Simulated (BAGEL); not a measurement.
**HF/def2-SVPD (density fitting with qzvpp-jkfit) run of [B2PH6]− (SMILES BP[BH3-])**

What is the vertical ionisation energy of [B2PH6]− at HF/def2-SVPD (density fitting with qzvpp-jkfit)? 

The results are computed with BAGEL 1.2.2.

## 1. The system as given

[B2PH6]−: 9 atoms, total charge -1, spin state singlet. As SMILES, `BP[BH3-]`. Geometry: relaxed at GFN2-xTB.

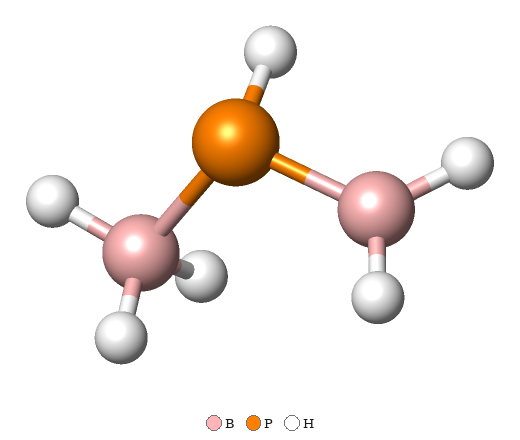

Viewed from a chosen angle; boron pink, phosphorus orange, hydrogen white.

## 2. The energy at HF/def2-SVPD (density fitting with qzvpp-jkfit)

File input.json:

```json
{ "bagel": [

{
  "title": "molecule",
  "basis": "def2-svpd.json",
  "df_basis": "qzvpp-jkfit",
  "angstrom": true,
  "geometry": [
    { "atom": "B", "xyz": [   -1.048220,    0.924770,   -0.958900 ] },
    { "atom": "P", "xyz": [    0.653540,    0.543180,   -0.478640 ] },
    { "atom": "B", "xyz": [    0.663670,   -1.090890,    0.712500 ] },
    { "atom": "H", "xyz": [   -1.647740,    0.145020,   -1.615970 ] },
    { "atom": "H", "xyz": [   -1.545140,    1.981940,   -0.763540 ] },
    { "atom": "H", "xyz": [    0.935590,    1.601400,    0.376270 ] },
    { "atom": "H", "xyz": [    1.796500,   -1.247810,    1.078930 ] },
    { "atom": "H", "xyz": [    0.277510,   -1.994640,    0.019460 ] },
    { "atom": "H", "xyz": [   -0.085710,   -0.862970,    1.629880 ] }
  ]
},
{ "title": "hf", "charge": -1 },
{ "title": "print", "file": "orbitals.molden", "orbitals": true }

]}
```

The basis set def2-SVPD is read from a file made from the Basis Set Exchange's data (not shown).

Started as:

```console
$ BAGEL_NUM_THREADS=1 BAGEL input.json > input.out
```

Log:

```text
* using 1 threads per process

  ===============================================================
  ===============================================================

  *** Geometry ***

  { "atom" : "B", "xyz" : [     -1.980849,      1.747562,     -1.812058 ] },
  { "atom" : "P", "xyz" : [      1.235012,      1.026461,     -0.904499 ] },
  { "atom" : "B", "xyz" : [      1.254155,     -2.061483,      1.346430 ] },
  { "atom" : "H", "xyz" : [     -3.113777,      0.274048,     -3.053741 ] },
  { "atom" : "H", "xyz" : [     -2.919891,      3.745324,     -1.442881 ] },
  { "atom" : "H", "xyz" : [      1.768009,      3.026207,      0.711047 ] },
  { "atom" : "H", "xyz" : [      3.394893,     -2.358019,      2.038882 ] },
  { "atom" : "H", "xyz" : [      0.524418,     -3.769323,      0.036774 ] },
  { "atom" : "H", "xyz" : [     -0.161968,     -1.630777,      3.080027 ] },

  Number of auxiliary basis functions:      386

  Since a DF basis is specified, we compute 2- and 3-index integrals:
    o Being stored without compression. Storage requirement is 0.039 GB

  Number of basis functions:      112
  Number of electrons      :       31

    * METHOD: MOLECULE                             0.79

  *** RHF ***

  === Nuclear Repulsion ===
    86.0354946302

      * DIIS with orbital gradients will be used.

  === RHF iteration (def2-svpd.json) ===
      0       -393.30927959          0.01439165           0.13
      1       -393.42574521          0.00558860           0.15
      2       -393.44231622          0.00132939           0.22
      3       -393.44405752          0.00030019           0.16
      4       -393.44418508          0.00012183           0.15
      5       -393.44421498          0.00003657           0.17
      6       -393.44421743          0.00001354           0.27
      7       -393.44421776          0.00000563           0.22
      8       -393.44421780          0.00000143           0.14
      9       -393.44421781          0.00000054           0.12
     10       -393.44421781          0.00000022           0.14
     11       -393.44421781          0.00000009           0.19
     12       -393.44421781          0.00000003           0.19
     13       -393.44421781          0.00000001           0.15
     14       -393.44421781          0.00000001           0.11
    * SCF iteration converged.

    * Permanent dipole moment:
           (    0.333935,    -1.095913,     0.524355) a.u.

    * METHOD: HF                                   2.96

    * METHOD: PRINT                                0.04

  ===============================================================
```

It took 4.5 s on 1 thread of Intel Xeon at 2.50GHz (Skylake/Cascade Lake), shared host.

## 3. Doublet neutral B2PH6

File calc.json:

```json
{ "bagel": [

{
  "title": "molecule",
  "basis": "def2-svpd.json",
  "df_basis": "qzvpp-jkfit",
  "angstrom": true,
  "geometry": [
    { "atom": "B", "xyz": [   -1.048220,    0.924770,   -0.958900 ] },
    { "atom": "P", "xyz": [    0.653540,    0.543180,   -0.478640 ] },
    { "atom": "B", "xyz": [    0.663670,   -1.090890,    0.712500 ] },
    { "atom": "H", "xyz": [   -1.647740,    0.145020,   -1.615970 ] },
    { "atom": "H", "xyz": [   -1.545140,    1.981940,   -0.763540 ] },
    { "atom": "H", "xyz": [    0.935590,    1.601400,    0.376270 ] },
    { "atom": "H", "xyz": [    1.796500,   -1.247810,    1.078930 ] },
    { "atom": "H", "xyz": [    0.277510,   -1.994640,    0.019460 ] },
    { "atom": "H", "xyz": [   -0.085710,   -0.862970,    1.629880 ] }
  ]
},
{
  "title": "uhf",
  "nopen": 1
},
{
  "title": "print",
  "file": "orbitals.molden",
  "orbitals": true
}

]}
```

The basis set def2-SVPD is read from a file made from the Basis Set Exchange's data (not shown).

Started as:

```console
$ BAGEL_NUM_THREADS=1 BAGEL calc.json > calc.out
```

Log:

```text
* using 1 threads per process

  ===============================================================
  ===============================================================

  *** Geometry ***

  { "atom" : "B", "xyz" : [     -1.980849,      1.747562,     -1.812058 ] },
  { "atom" : "P", "xyz" : [      1.235012,      1.026461,     -0.904499 ] },
  { "atom" : "B", "xyz" : [      1.254155,     -2.061483,      1.346430 ] },
  { "atom" : "H", "xyz" : [     -3.113777,      0.274048,     -3.053741 ] },
  { "atom" : "H", "xyz" : [     -2.919891,      3.745324,     -1.442881 ] },
  { "atom" : "H", "xyz" : [      1.768009,      3.026207,      0.711047 ] },
  { "atom" : "H", "xyz" : [      3.394893,     -2.358019,      2.038882 ] },
  { "atom" : "H", "xyz" : [      0.524418,     -3.769323,      0.036774 ] },
  { "atom" : "H", "xyz" : [     -0.161968,     -1.630777,      3.080027 ] },

  Number of auxiliary basis functions:      386

  Since a DF basis is specified, we compute 2- and 3-index integrals:
    o Being stored without compression. Storage requirement is 0.039 GB

  Number of basis functions:      112
  Number of electrons      :       31

    * METHOD: MOLECULE                             1.61

  *** Open-shell HF ***

  === Nuclear Repulsion ===
    86.0354946302

      * DIIS with orbital gradients will be used.

  === UHF iteration (def2-svpd.json) ===
      0       -393.20376842          0.02740318           0.44
      1       -393.32526897          0.01046094           0.59
      2       -393.34650332          0.00428507           0.52
      3       -393.35098365          0.00145228           0.40
      4       -393.35302493          0.00063942           0.61
      5       -393.35360321          0.00033412           0.50
      6       -393.35380476          0.00019330           0.68
      7       -393.35387705          0.00014629           0.59
      8       -393.35395218          0.00006201           0.46
      9       -393.35396376          0.00002832           0.56
     10       -393.35396637          0.00001219           0.35
     11       -393.35396690          0.00000599           0.36
     12       -393.35396702          0.00000261           0.49
     13       -393.35396704          0.00000130           0.79
     14       -393.35396705          0.00000073           0.58
     15       -393.35396705          0.00000043           0.49
     16       -393.35396705          0.00000027           0.49
     17       -393.35396705          0.00000019           0.42
     18       -393.35396705          0.00000013           0.35
     19       -393.35396705          0.00000006           0.46
     20       -393.35396705          0.00000002           0.59
     21       -393.35396705          0.00000001           0.42
    * SCF iteration converged.

    * S^2 (UHF) is 0.7641

    * Permanent dipole moment:
           (    0.169078,    -1.403058,     0.885266) a.u.

    * METHOD: UHF                                 11.87

    * METHOD: PRINT                                0.11

  ===============================================================
```

Run time: 15 s. Hardware: 1 thread of Intel Xeon at 2.50GHz (Skylake/Cascade Lake), shared host.

## 4. Outcome

At HF/def2-SVPD (density fitting with qzvpp-jkfit):

| quantity | value |
| --- | --- |
| singlet [B2PH6]−: total energy | -393.44422 Eh |
| singlet [B2PH6]−: HOMO energy | -3.67 eV |
| singlet [B2PH6]−: LUMO energy | 5.53 eV |
| singlet [B2PH6]−: HOMO–LUMO gap (to an unbound level, set by the basis) | 9.20 eV |
| doublet neutral B2PH6: total energy | -393.35397 Eh |
| doublet neutral B2PH6: dipole moment | 4.24 D |
| doublet neutral B2PH6: ⟨S²⟩ | 0.764 |
| vertical detachment energy (to the doublet neutral) | 2.456 eV |

What this shows: Removing an electron at fixed nuclei costs 2.46 eV (57 kcal/mol). −ε(HOMO) before ionisation, 3.67 eV, is 1.21 eV above this ionisation energy.
